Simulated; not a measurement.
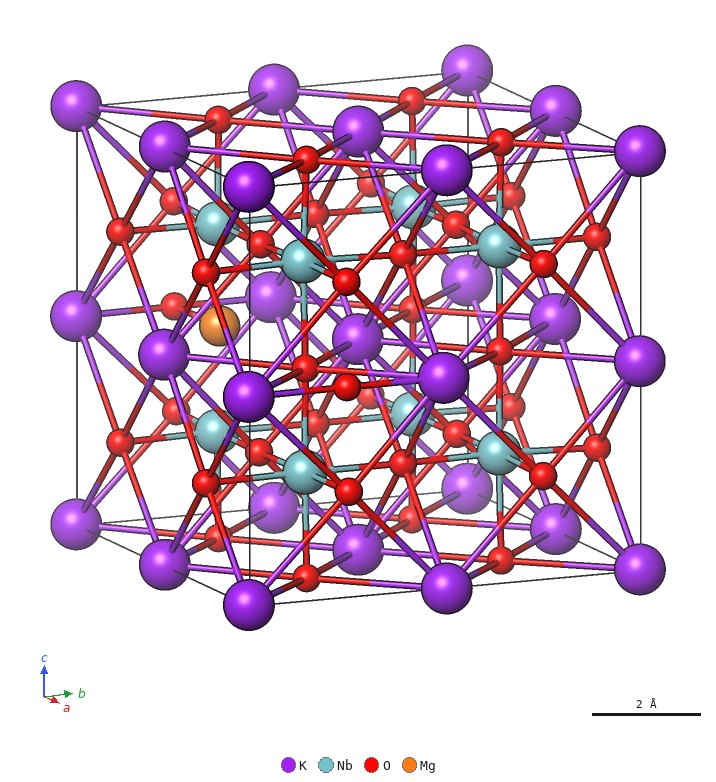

**Figure 1.** The starting structure (ball-and-stick view of the cell of the calculation, seen slightly off an axis).

## Run report: K8Nb8MgO24, geometry relaxation (part 1 of 2)

K8Nb8MgO24 (defect cell, 41 atoms in the cell), computed with DFT, PBEsol, PAW, plane waves.

**Input**
```yaml
crystal:
  lattice:
    - [7.972960, 0.000000, 0.000000]
    - [0.000000, 7.972960, 0.000000]
    - [0.000000, 0.000000, 7.972960]
  atoms:
    - { symbol: K, position: [0.999471, 0.998219, 0.002895] }
    - { symbol: K, position: [0.999153, 0.998021, 0.500597] }
    - { symbol: K, position: [0.002479, 0.502942, 0.999989] }
    - { symbol: K, position: [0.998367, 0.496472, 0.503360] }
    - { symbol: K, position: [0.502135, 0.002704, 0.002863] }
    - { symbol: K, position: [0.500461, 0.001716, 0.505065] }
    - { symbol: K, position: [0.498468, 0.499204, 0.995788] }
    - { symbol: K, position: [0.502652, 0.496246, 0.500237] }
    - { symbol: Nb, position: [0.249843, 0.247681, 0.251764] }
    - { symbol: Nb, position: [0.248145, 0.250063, 0.748111] }
    - { symbol: Nb, position: [0.250963, 0.747648, 0.251173] }
    - { symbol: Nb, position: [0.250028, 0.750733, 0.746197] }
    - { symbol: Nb, position: [0.747569, 0.252701, 0.250264] }
    - { symbol: Nb, position: [0.752001, 0.246172, 0.756535] }
    - { symbol: Nb, position: [0.747810, 0.748783, 0.254010] }
    - { symbol: Nb, position: [0.748898, 0.748282, 0.749681] }
    - { symbol: O, position: [0.251877, 0.250510, 0.997313] }
    - { symbol: O, position: [0.249672, 0.746430, 0.999530] }
    - { symbol: O, position: [0.247352, 0.749544, 0.500761] }
    - { symbol: O, position: [0.751603, 0.255414, 0.997632] }
    - { symbol: O, position: [0.753402, 0.251491, 0.499753] }
    - { symbol: O, position: [0.751163, 0.753124, 0.997263] }
    - { symbol: O, position: [0.752475, 0.749709, 0.498037] }
    - { symbol: O, position: [0.998315, 0.254380, 0.251592] }
    - { symbol: O, position: [0.997475, 0.248620, 0.753863] }
    - { symbol: O, position: [0.000645, 0.750241, 0.247293] }
    - { symbol: O, position: [0.000365, 0.751621, 0.754243] }
    - { symbol: O, position: [0.500724, 0.244445, 0.251090] }
    - { symbol: O, position: [0.499858, 0.248712, 0.747748] }
    - { symbol: O, position: [0.497777, 0.751444, 0.251185] }
    - { symbol: O, position: [0.502771, 0.747187, 0.752520] }
    - { symbol: O, position: [0.252980, 0.999354, 0.247117] }
    - { symbol: O, position: [0.248349, 0.001130, 0.750494] }
    - { symbol: O, position: [0.249109, 0.500061, 0.249703] }
    - { symbol: O, position: [0.250517, 0.498306, 0.751071] }
    - { symbol: O, position: [0.751149, 0.998178, 0.246246] }
    - { symbol: O, position: [0.748991, 0.999047, 0.749511] }
    - { symbol: O, position: [0.745757, 0.504478, 0.249650] }
    - { symbol: O, position: [0.750288, 0.502429, 0.750357] }
    - { symbol: O, position: [0.998354, 0.249727, 0.502324] }
    - { symbol: Mg, position: [0.252243, 0.253408, 0.504218] }
  symmetry: { detect: false }
kpoints:
  mp_grid: { grid: [1, 1, 1], shift: [0.25, 0.25, 0.25] }
hamiltonian:
  xc: pbesol
scf:
  occupations: { method: fermi_dirac, width: 0.01 }
relax:
  f_tol: 0.03
  max_steps: 80
  escape_saddle: false
  adjacent_minimum: "off"
output:
  forces: true
  eigenvalues: true
  populations: true
  write_density: true
  write_potential: true
  elf: true
  volumetric_format: npy
```

Run on 8 threads of Intel Xeon, 14 GiB of memory available, shared host.

Run as:
```bash
dft run in.yaml --threads 8 --pin off --max-ram 13300MiB --runs-dir r --events-out ev --progress --plain
```

**Output**
```
Pseudopotentials: kind: paw
Functional definition: PBEsol
  exchange = pbesol_x
  correlation = pbesol_c
Crystal: 41 atoms, lattice volume = 506.826 Å³
Basis set: ecut = 420 eV, 9843 PW (Γ), exchange–correlation on 108×108×108 points (8 copies of the dense FFT grid, shifted against one another)
Bands: 206, of which v1, the nominal top of the filled ones, is band 165 counted from 1 (164 counted from 0)
Symmetry: 1 space group operations
k-points: 1
Non-local potential: K, projectors of the file, l = 0: 3, l = 1: 2, l = 2: 2
Non-local potential: Nb, projectors of the file, l = 0: 3, l = 1: 2, l = 2: 2, l = 3: 1
Non-local potential: O, projectors of the file, l = 0: 2, l = 1: 2, l = 2: 1
Non-local potential: Mg, projectors of the file, l = 0: 3, l = 1: 2, l = 2: 1
PAW form: soft (Blöchl's): semilocal exchange-correlation on the pseudo side does not see the compensation charge
PAW frozen core: K, regenerated for the run's functional, and the local potential with it (the file was generated under x = pbe(κ = 0.804, μ = 0.2195149727645171), c = pbe(β = 0.06672455060314922))
PAW frozen core: Nb, regenerated for the run's functional, and the local potential with it (the file was generated under x = pbe(κ = 0.804, μ = 0.2195149727645171), c = pbe(β = 0.06672455060314922))
PAW frozen core: O, regenerated for the run's functional, and the local potential with it (the file was generated under x = pbe(κ = 0.804, μ = 0.2195149727645171), c = pbe(β = 0.06672455060314922))
PAW frozen core: Mg, regenerated for the run's functional, and the local potential with it (the file was generated under x = pbe(κ = 0.804, μ = 0.2195149727645171), c = pbe(β = 0.06672455060314922))
PAW one-centre angular grid: K, 110 points (default); XC on 64 Gauss nodes
PAW one-centre angular grid: Nb, 590 points (default); XC on 64 Gauss nodes
PAW one-centre angular grid: O, 110 points (default); XC on 64 Gauss nodes
PAW one-centre angular grid: Mg, 110 points (default); XC on 64 Gauss nodes
Initial density: superposition of atomic densities (neutral atoms: chi_scale 0, normalization atom), corrected by the library's trained network
Initial wavefunctions: pseudopotential atomic-orbital guess
Functional: x = pbesol(κ = 0.804, μ = 0.12345679012345678), c = pbesol(β = 0.046)
SCF iter   1: F=—  HF=-63486.064918 eV  |F-HF|=—  |Δ(HF+E_count)|=         —  Δρ=2.45e-2  dr2=3.53e0  ethr=1.77e-3  ⟨swp⟩=6.0  Hψ=853  notcnv=0  defer=3
preconditioner: auto → Resta (q_TF=auto, 2.540 Å⁻¹)  ε∞=5.6  [insulator: Δε(μ)=0.142 eV  Ē_g=11.945 eV  σ=0.010 eV  W_gap=1.00  n_scr=146 (ndim 8)  ℏωp=25.7 eV  f_vac=0.014  D(μ)=0.33/eV (n_scr^D=0)  ε∞_Penn≈5.6]
SCF iter   2: F=—  HF=-63485.797434 eV  |F-HF|=—  |Δ(HF+E_count)|=   2.67e-1  Δρ=3.22e-2  dr2=7.76e0  ethr=1.07e-3  ⟨swp⟩=2.0  Hψ=351  notcnv=0  defer=34
SCF iter   3: F=—  HF=-63485.999127 eV  |F-HF|=—  |Δ(HF+E_count)|=   2.02e-1  Δρ=2.97e-2  dr2=6.15e0  ethr=1.07e-3  ⟨swp⟩=2.0  Hψ=366  notcnv=0  defer=33
SCF iter   4: F=—  HF=-63485.665101 eV  |F-HF|=—  |Δ(HF+E_count)|=   3.34e-1  Δρ=2.13e-2  dr2=3.27e0  ethr=1.07e-3  ⟨swp⟩=2.0  Hψ=244  notcnv=0  defer=33
SCF iter   5: F=—  HF=-63485.450521 eV  |F-HF|=—  |Δ(HF+E_count)|=   2.15e-1  Δρ=5.62e-3  dr2=1.67e-1  ethr=9.91e-4  ⟨swp⟩=2.0  Hψ=182  notcnv=0  defer=33
SCF iter   6: F=—  HF=-63485.446867 eV  |F-HF|=—  |Δ(HF+E_count)|=   3.65e-3  Δρ=8.58e-3  dr2=5.41e-1  ethr=5.05e-5  ⟨swp⟩=2.0  Hψ=242  notcnv=0  defer=34
SCF iter   7: F=—  HF=-63485.442395 eV  |F-HF|=—  |Δ(HF+E_count)|=   4.47e-3  Δρ=3.47e-3  dr2=9.53e-2  ethr=5.05e-5  ⟨swp⟩=2.0  Hψ=182  notcnv=0  defer=34
SCF iter   8: F=—  HF=-63485.441170 eV  |F-HF|=—  |Δ(HF+E_count)|=   1.23e-3  Δρ=3.47e-3  dr2=9.23e-2  ethr=2.89e-5  ⟨swp⟩=2.0  Hψ=176  notcnv=0  defer=34
SCF iter   9: F=—  HF=-63485.439584 eV  |F-HF|=—  |Δ(HF+E_count)|=   1.59e-3  Δρ=5.01e-4  dr2=1.99e-3  ethr=2.80e-5  ⟨swp⟩=1.0  Hψ=172  notcnv=0  defer=34
SCF iter  10: F=—  HF=-63485.443241 eV  |F-HF|=—  |Δ(HF+E_count)|=   3.66e-3  Δρ=5.46e-4  dr2=2.07e-3  ethr=6.02e-7  ⟨swp⟩=2.0  Hψ=288  notcnv=0  defer=34
SCF iter  11: F=—  HF=-63485.443285 eV  |F-HF|=—  |Δ(HF+E_count)|=   4.40e-5  Δρ=8.49e-4  dr2=5.41e-3  ethr=6.02e-7  ⟨swp⟩=2.0  Hψ=173  notcnv=0  defer=34  recentre
SCF iter  12: F=—  HF=-63485.443224 eV  |F-HF|=—  |Δ(HF+E_count)|=   6.15e-5  Δρ=3.22e-4  dr2=7.54e-4  ethr=6.02e-7  ⟨swp⟩=1.0  Hψ=172  notcnv=0  defer=34
SCF iter  13: F=-63485.443214 eV  HF=-63485.443215 eV  |F-HF|=8.26e-7  |Δ(HF+E_count)|=   9.02e-6  Δρ=2.08e-5  dr2=2.12e-6  ethr=6.82e-9  ⟨swp⟩=18.0  Hψ=1934  notcnv=0
SCF 1 converged in 13 iterations: F = -63485.443214 eV  dr2 = 2.12e-6
  greatest PAW one-centre occupation: 1.004 electrons in one spin orbital (limit 2), on the Mg atom at site 40 (counted from 0), in its partial waves of l = 1
relax step   1: F+E_penalty+E_count = -63485.44321387 eV  Δ(F+E_penalty+E_count) = +0.000e0 eV  max|allowed force component| = 1.587e1 eV/Å  Δτ_max = 0.0000 Å  (13 SCF iters, dr2 threshold 2.25e-5 eV, accepted)
Initial density: handed on by an earlier stage of this run
Initial wavefunctions: those handed on with the density
iter 1 solved again at ethr=1.39e-3 eV; its pass at ethr=3.10e-3 eV (dr2=4.60e0 eV) is discarded
SCF iter   1: F=—  HF=-63491.892117 eV  |F-HF|=—  |Δ(HF+E_count)|=         —  Δρ=2.01e-2  dr2=4.59e0  ethr=1.39e-3  ⟨swp⟩=1.0  Hψ=782  notcnv=0  defer=13
preconditioner: auto → Resta (q_TF=auto, 2.540 Å⁻¹)  ε∞=5.4  [insulator: Δε(μ)=0.114 eV  Ē_g=12.231 eV  σ=0.010 eV  W_gap=0.99  n_scr=146 (ndim 8)  ℏωp=25.7 eV  f_vac=0.011  D(μ)=1.38/eV (n_scr^D=0)  ε∞_Penn≈5.4]
SCF iter   2: F=—  HF=-63491.568502 eV  |F-HF|=—  |Δ(HF+E_count)|=   3.24e-1  Δρ=2.32e-2  dr2=3.71e0  ethr=1.39e-3  ⟨swp⟩=3.0  Hψ=546  notcnv=0  defer=31
preconditioner: auto → LDOS  [insulator: Δε(μ)=0.058 eV  Ē_g=12.189 eV  σ=0.010 eV  W_gap=0.89  n_scr=146 (ndim 8)  ℏωp=25.7 eV  f_vac=0.011  D(μ)=20.16/eV (n_scr^D=170)  ε∞_Penn≈5.4  β→1.0]
SCF iter   3: F=—  HF=-63491.370685 eV  |F-HF|=—  |Δ(HF+E_count)|=   1.98e-1  Δρ=7.10e-3  dr2=3.79e-1  ethr=1.12e-3  ⟨swp⟩=3.0  Hψ=187  notcnv=0  defer=32
SCF iter   4: F=—  HF=-63491.363123 eV  |F-HF|=—  |Δ(HF+E_count)|=   7.56e-3  Δρ=1.33e-2  dr2=1.34e0  ethr=1.15e-4  ⟨swp⟩=2.0  Hψ=388  notcnv=0  defer=35  recentre
relax step   2: F+E_penalty+E_count = -63491.32566415 eV  Δ(F+E_penalty+E_count) = -5.882e0 eV  max|allowed force component| = 6.483e0 eV/Å  Δτ_max = 0.1949 Å  (12 SCF iters, dr2 threshold 1.00e-4 eV, accepted)
preconditioner: auto → Resta (q_TF=auto, 2.540 Å⁻¹)  ε∞=5.4  [insulator: Δε(μ)=0.147 eV  Ē_g=12.259 eV  σ=0.010 eV  W_gap=1.00  n_scr=146 (ndim 8)  ℏωp=25.7 eV  f_vac=0.010  D(μ)=0.26/eV (n_scr^D=0)  ε∞_Penn≈5.4]
relax step   3: F+E_penalty+E_count = -63494.05264038 eV  Δ(F+E_penalty+E_count) = -2.727e0 eV  max|allowed force component| = 5.209e0 eV/Å  Δτ_max = 0.1948 Å  (8 SCF iters, dr2 threshold 1.00e-4 eV, accepted)
preconditioner: auto → Resta (q_TF=auto, 2.540 Å⁻¹)  ε∞=5.4  [insulator: Δε(μ)=0.217 eV  Ē_g=12.276 eV  σ=0.010 eV  W_gap=1.00  n_scr=146 (ndim 8)  ℏωp=25.7 eV  f_vac=0.010  D(μ)=0.01/eV (n_scr^D=0)  ε∞_Penn≈5.4]
relax step   4: F+E_penalty+E_count = -63496.19362197 eV  Δ(F+E_penalty+E_count) = -2.141e0 eV  max|allowed force component| = 4.248e0 eV/Å  Δτ_max = 0.1955 Å  (7 SCF iters, dr2 threshold 1.00e-4 eV, accepted)
preconditioner: auto → Resta (q_TF=auto, 2.540 Å⁻¹)  ε∞=5.3  [insulator: Δε(μ)=0.116 eV  Ē_g=12.319 eV  σ=0.010 eV  W_gap=0.99  n_scr=146 (ndim 8)  ℏωp=25.7 eV  f_vac=0.010  D(μ)=1.21/eV (n_scr^D=0)  ε∞_Penn≈5.3]
relax step   5: F+E_penalty+E_count = -63498.31993526 eV  Δ(F+E_penalty+E_count) = -2.126e0 eV  max|allowed force component| = 5.065e0 eV/Å  Δτ_max = 0.1940 Å  (7 SCF iters, dr2 threshold 1.00e-4 eV, accepted)
preconditioner: auto → LDOS  [insulator: Δε(μ)=0.074 eV  Ē_g=12.368 eV  σ=0.010 eV  W_gap=0.95  n_scr=146 (ndim 8)  ℏωp=25.7 eV  f_vac=0.010  D(μ)=9.37/eV (n_scr^D=56)  ε∞_Penn≈5.3  β→1.0]
preconditioner: auto → Resta (q_TF=auto, 2.540 Å⁻¹)  ε∞=5.3  [insulator: Δε(μ)=0.364 eV  Ē_g=12.350 eV  σ=0.010 eV  W_gap=1.00  n_scr=146 (ndim 8)  ℏωp=25.7 eV  f_vac=0.010  D(μ)=0.00/eV (n_scr^D=0)  ε∞_Penn≈5.3  β→0.5]
relax step   6: F+E_penalty+E_count = -63499.96837161 eV  Δ(F+E_penalty+E_count) = -1.648e0 eV  max|allowed force component| = 3.993e0 eV/Å  Δτ_max = 0.1972 Å  (9 SCF iters, dr2 threshold 1.00e-4 eV, accepted)
preconditioner: auto → LDOS  [insulator: Δε(μ)=0.095 eV  Ē_g=12.426 eV  σ=0.010 eV  W_gap=0.98  n_scr=146 (ndim 8)  ℏωp=25.7 eV  f_vac=0.011  D(μ)=3.45/eV (n_scr^D=6)  ε∞_Penn≈5.3  β→1.0]
preconditioner: auto → Resta (q_TF=auto, 2.540 Å⁻¹)  ε∞=5.3  [insulator: Δε(μ)=0.627 eV  Ē_g=12.367 eV  σ=0.010 eV  W_gap=1.00  n_scr=146 (ndim 8)  ℏωp=25.7 eV  f_vac=0.010  D(μ)=0.00/eV (n_scr^D=0)  ε∞_Penn≈5.3  β→0.5]
relax step   7: F+E_penalty+E_count = -63501.50008112 eV  Δ(F+E_penalty+E_count) = -1.532e0 eV  max|allowed force component| = 3.066e0 eV/Å  Δτ_max = 0.1974 Å  (11 SCF iters, dr2 threshold 1.00e-4 eV, accepted)
preconditioner: auto → LDOS  [insulator: Δε(μ)=0.080 eV  Ē_g=12.477 eV  σ=0.010 eV  W_gap=0.96  n_scr=146 (ndim 8)  ℏωp=25.7 eV  f_vac=0.011  D(μ)=7.10/eV (n_scr^D=32)  ε∞_Penn≈5.2  β→1.0]
preconditioner: auto → Resta (q_TF=auto, 2.540 Å⁻¹)  ε∞=5.3  [insulator: Δε(μ)=0.422 eV  Ē_g=12.409 eV  σ=0.010 eV  W_gap=1.00  n_scr=146 (ndim 8)  ℏωp=25.7 eV  f_vac=0.010  D(μ)=0.00/eV (n_scr^D=0)  ε∞_Penn≈5.3  β→0.5]
relax step   8: F+E_penalty+E_count = -63502.77875927 eV  Δ(F+E_penalty+E_count) = -1.279e0 eV  max|allowed force component| = 1.907e0 eV/Å  Δτ_max = 0.1980 Å  (11 SCF iters, dr2 threshold 1.00e-4 eV, accepted)
preconditioner: auto → LDOS  [insulator: Δε(μ)=0.079 eV  Ē_g=12.512 eV  σ=0.010 eV  W_gap=0.96  n_scr=146 (ndim 8)  ℏωp=25.7 eV  f_vac=0.011  D(μ)=7.31/eV (n_scr^D=32)  ε∞_Penn≈5.2  β→1.0]
preconditioner: auto → Resta (q_TF=auto, 2.540 Å⁻¹)  ε∞=5.2  [insulator: Δε(μ)=0.284 eV  Ē_g=12.494 eV  σ=0.010 eV  W_gap=1.00  n_scr=146 (ndim 8)  ℏωp=25.7 eV  f_vac=0.011  D(μ)=0.00/eV (n_scr^D=0)  ε∞_Penn≈5.2  β→0.5]
relax step   9: F+E_penalty+E_count = -63503.61774649 eV  Δ(F+E_penalty+E_count) = -8.390e-1 eV  max|allowed force component| = 1.220e0 eV/Å  Δτ_max = 0.1966 Å  (11 SCF iters, dr2 threshold 1.00e-4 eV, accepted)
preconditioner: auto → LDOS  [insulator: Δε(μ)=0.078 eV  Ē_g=12.542 eV  σ=0.010 eV  W_gap=0.96  n_scr=146 (ndim 8)  ℏωp=25.7 eV  f_vac=0.012  D(μ)=7.69/eV (n_scr^D=32)  ε∞_Penn≈5.2  β→1.0]
relax step  10: F+E_penalty+E_count = -63504.20812742 eV  Δ(F+E_penalty+E_count) = -5.904e-1 eV  max|allowed force component| = 1.175e0 eV/Å  Δτ_max = 0.2000 Å  (7 SCF iters, dr2 threshold 1.00e-4 eV, accepted)
preconditioner: auto → LDOS  [insulator: Δε(μ)=0.064 eV  Ē_g=12.562 eV  σ=0.010 eV  W_gap=0.92  n_scr=146 (ndim 8)  ℏωp=25.7 eV  f_vac=0.012  D(μ)=14.85/eV (n_scr^D=92)  ε∞_Penn≈5.2  β→1.0]
relax step  11: F+E_penalty+E_count = -63504.73430532 eV  Δ(F+E_penalty+E_count) = -5.262e-1 eV  max|allowed force component| = 9.559e-1 eV/Å  Δτ_max = 0.1948 Å  (7 SCF iters, dr2 threshold 1.00e-4 eV, accepted)
preconditioner: auto → LDOS  [insulator: Δε(μ)=0.085 eV  Ē_g=12.589 eV  σ=0.010 eV  W_gap=0.97  n_scr=146 (ndim 8)  ℏωp=25.7 eV  f_vac=0.013  D(μ)=5.58/eV (n_scr^D=26)  ε∞_Penn≈5.2  β→1.0]
relax step  12: F+E_penalty+E_count = -63505.11224384 eV  Δ(F+E_penalty+E_count) = -3.779e-1 eV  max|allowed force component| = 3.910e-1 eV/Å  Δτ_max = 0.2000 Å  (8 SCF iters, dr2 threshold 1.00e-4 eV, accepted)
preconditioner: auto → LDOS  [insulator: Δε(μ)=0.086 eV  Ē_g=12.607 eV  σ=0.010 eV  W_gap=0.97  n_scr=146 (ndim 8)  ℏωp=25.7 eV  f_vac=0.013  D(μ)=5.23/eV (n_scr^D=26)  ε∞_Penn≈5.1  β→1.0]
relax step  13: F+E_penalty+E_count = -63505.20713696 eV  Δ(F+E_penalty+E_count) = -9.489e-2 eV  max|allowed force component| = 7.484e-2 eV/Å  Δτ_max = 0.1325 Å  (10 SCF iters, dr2 threshold 2.56e-5 eV, accepted)
preconditioner: auto → LDOS  [insulator: Δε(μ)=0.107 eV  Ē_g=12.623 eV  σ=0.010 eV  W_gap=0.99  n_scr=146 (ndim 8)  ℏωp=25.7 eV  f_vac=0.013  D(μ)=1.88/eV (n_scr^D=6)  ε∞_Penn≈5.1  β→1.0]
preconditioner: auto → Resta (q_TF=auto, 2.540 Å⁻¹)  ε∞=5.1  [insulator: Δε(μ)=0.115 eV  Ē_g=12.626 eV  σ=0.010 eV  W_gap=0.99  n_scr=146 (ndim 8)  ℏωp=25.7 eV  f_vac=0.013  D(μ)=1.28/eV (n_scr^D=0)  ε∞_Penn≈5.1  β→0.5]
relax step  14: F+E_penalty+E_count = -63505.21708069 eV  Δ(F+E_penalty+E_count) = -9.944e-3 eV  max|allowed force component| = 6.233e-2 eV/Å  Δτ_max = 0.0887 Å  (11 SCF iters, accepted)
preconditioner: auto → LDOS  [insulator: Δε(μ)=0.105 eV  Ē_g=12.620 eV  σ=0.010 eV  W_gap=0.99  n_scr=146 (ndim 8)  ℏωp=25.7 eV  f_vac=0.013  D(μ)=2.13/eV (n_scr^D=6)  ε∞_Penn≈5.1  β→1.0]
relax step  15: F+E_penalty+E_count = -63505.22064108 eV  Δ(F+E_penalty+E_count) = -3.560e-3 eV  max|allowed force component| = 1.081e-1 eV/Å  Δτ_max = 0.0198 Å  (8 SCF iters, accepted)
preconditioner: auto → LDOS  [insulator: Δε(μ)=0.102 eV  Ē_g=12.622 eV  σ=0.010 eV  W_gap=0.99  n_scr=146 (ndim 8)  ℏωp=25.7 eV  f_vac=0.013  D(μ)=2.50/eV (n_scr^D=6)  ε∞_Penn≈5.1  β→1.0]
relax step  16: F+E_penalty+E_count = -63505.22299559 eV  Δ(F+E_penalty+E_count) = -2.355e-3 eV  max|allowed force component| = 4.212e-2 eV/Å  Δτ_max = 0.0264 Å  (6 SCF iters, dr2 threshold 8.10e-6 eV, accepted)
preconditioner: auto → LDOS  [insulator: Δε(μ)=0.105 eV  Ē_g=12.623 eV  σ=0.010 eV  W_gap=0.99  n_scr=146 (ndim 8)  ℏωp=25.7 eV  f_vac=0.013  D(μ)=2.08/eV (n_scr^D=6)  ε∞_Penn≈5.1  β→1.0]
relax step  17: F+E_penalty+E_count = -63505.22401029 eV  Δ(F+E_penalty+E_count) = -1.015e-3 eV  max|allowed force component| = 6.167e-2 eV/Å  Δτ_max = 0.0095 Å  (8 SCF iters, accepted)
preconditioner: auto → LDOS  [insulator: Δε(μ)=0.103 eV  Ē_g=12.621 eV  σ=0.010 eV  W_gap=0.99  n_scr=146 (ndim 8)  ℏωp=25.7 eV  f_vac=0.013  D(μ)=2.30/eV (n_scr^D=6)  ε∞_Penn≈5.1  β→1.0]
  greatest PAW one-centre occupation: 1.001 electrons in one spin orbital (limit 2), on the Mg atom at site 40 (counted from 0), in its partial waves of l = 1
relax step  18: F+E_penalty+E_count = -63505.22329624 eV  Δ(F+E_penalty+E_count) = +7.141e-4 eV  max|allowed force component| = 1.069e-1 eV/Å  Δτ_max = 0.0134 Å  (8 SCF iters, rejected (line search))
```

Time and hardware: the PBEsol relaxation behind this (41 atoms in its input) took 40 s of wall time on 8 threads of Intel Xeon 6975P-C. The machine was shared, and the program was a development build.
